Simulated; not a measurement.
## Electronic structure of C3H8ClNSi in real space

Input

```
crystal:
  periodic: [false, false, false]
  atoms:
    - { symbol: C, position_ang: [-0.2436, -1.9692, -0.4197] }
    - { symbol: C, position_ang: [0.3639, -0.8424, -0.0003] }
    - { symbol: "N", position_ang: [1.1425, -0.8817, 1.1022] }
    - { symbol: C, position_ang: [0.3922, 0.4726, -0.7818] }
    - { symbol: Si, position_ang: [-0.8437, 1.7658, -0.1535] }
    - { symbol: Cl, position_ang: [-0.2578, 2.3779, 1.7404] }
    - { symbol: H, position_ang: [-0.2039, -2.87, 0.0973] }
    - { symbol: H, position_ang: [-0.8619, -1.8871, -1.3367] }
    - { symbol: H, position_ang: [1.2643, 0.017, 1.6603] }
    - { symbol: H, position_ang: [0.9859, -1.6592, 1.7678] }
    - { symbol: H, position_ang: [1.322, 0.8793, -0.8107] }
    - { symbol: H, position_ang: [0.0584, 0.262, -1.8026] }
    - { symbol: H, position_ang: [-2.2957, 1.3108, -0.053] }
    - { symbol: H, position_ang: [-0.8357, 2.995, -0.981] }
basis:
  gaussian: { orbitals: def2-SVP }
hamiltonian:
  xc: b3lyp
  dispersion: d4
relax:
  f_tol: 0.015
  max_steps: 40
output:
  orbitals: {}
```

Launched as:

```sh
dft run input.yaml --threads 2 --pin off --max-ram 3072MiB --backend cpu --events-out ev --progress --plain --runs-dir out
```

The fields are those of the relaxed geometry.

Level of theory: RKS B3LYP-D4/def2-SVP.

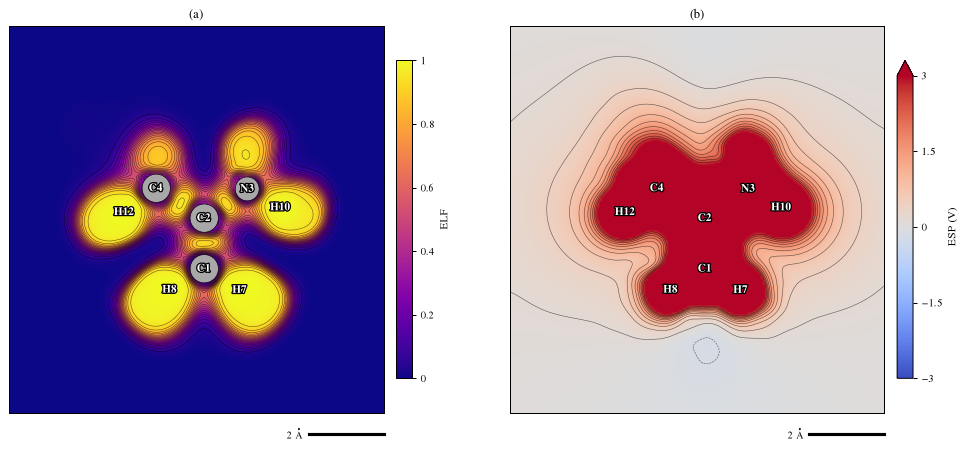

Figure 1. (a) electron localisation function; (b) molecular electrostatic potential on the plane of atoms C2, C1 and H8. Grey discs cover the atomic cores in the ELF map.

Read the bonding off the picture.

The section cuts through C, N and H sites.
C–C (1.35 Å): the ELF peaks at about 0.95 between the atoms; localised, covalent bonding.
C–N (1.39 Å): the ELF peaks at about 0.95 between the atoms (localised, covalent bonding).
N–H (1.01 Å): the ELF climbs to about 1 towards the hydrogen, as it does in any bond to H (a covalent bond by its length).
C–C (1.51 Å): the ELF peaks at about 0.95 between the atoms: a shared electron pair.
C–H (1.09 Å): the ELF climbs to about 1 towards the hydrogen (an ordinary covalent bond to hydrogen).
The potential has no marked negative region in this plane.

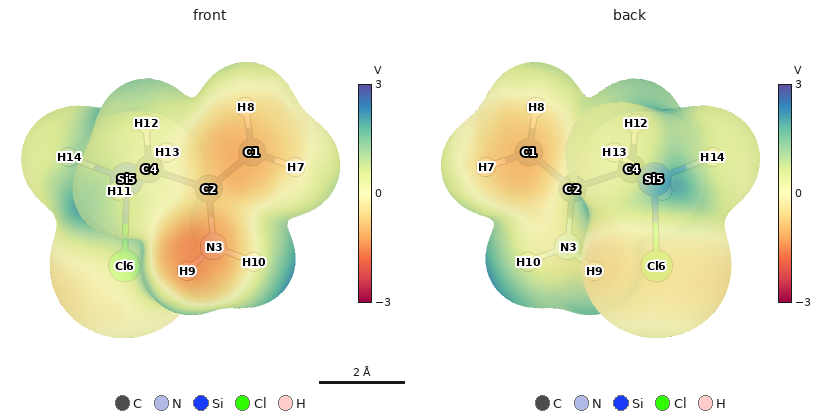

Figure 2. The molecular electrostatic potential painted on the density surface at 0.004 e/bohr³, seen from the front and from behind; the colour scale runs from red (negative) to blue (positive).

Where is the surface potential most negative and most positive?

The most negative region (about −1.5 V, or −35 kcal/mol for a unit charge) lies over N3, the most positive (about +2.5 V, or +58 kcal/mol for a unit charge) over Si5. N3 is a likely acceptor of a hydrogen bond.

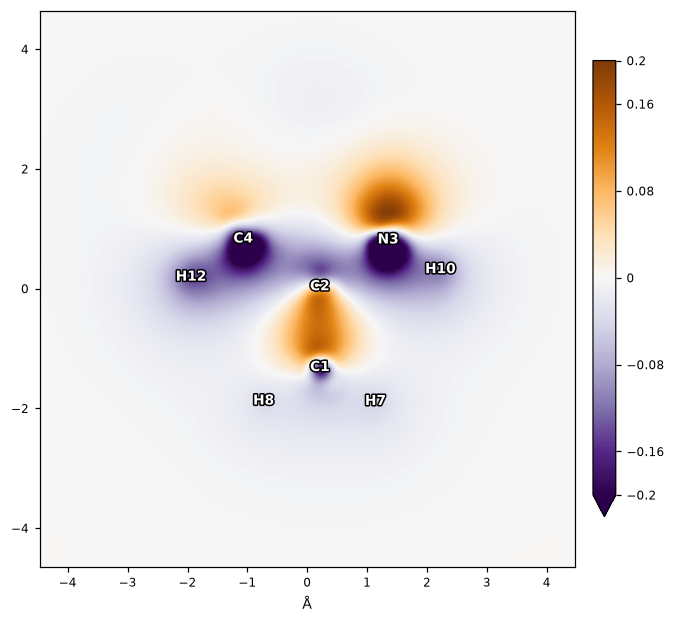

Figure 3. The HOMO−1 on the plane of atoms C2, C1 and H8 (values in Å⁻³ᐟ²; the overall sign is arbitrary).

Describe this orbital and give its energy.

Its weight (Hirshfeld) is mainly on N3 (about 25 %), Cl6 (about 20 %), C4 (about 20 %), Si5 (about 10 %) and C2 (about 10 %). Its energy is −8.24 eV.

Run time: the B3LYP-D4/def2-SVP relaxation behind this (14 atoms in its input) took 14 s (wall time) on 2 threads of AMD EPYC 9R45 (Zen 5), with a peak memory of 0.36 GiB. The host was shared, and the program was a development build.
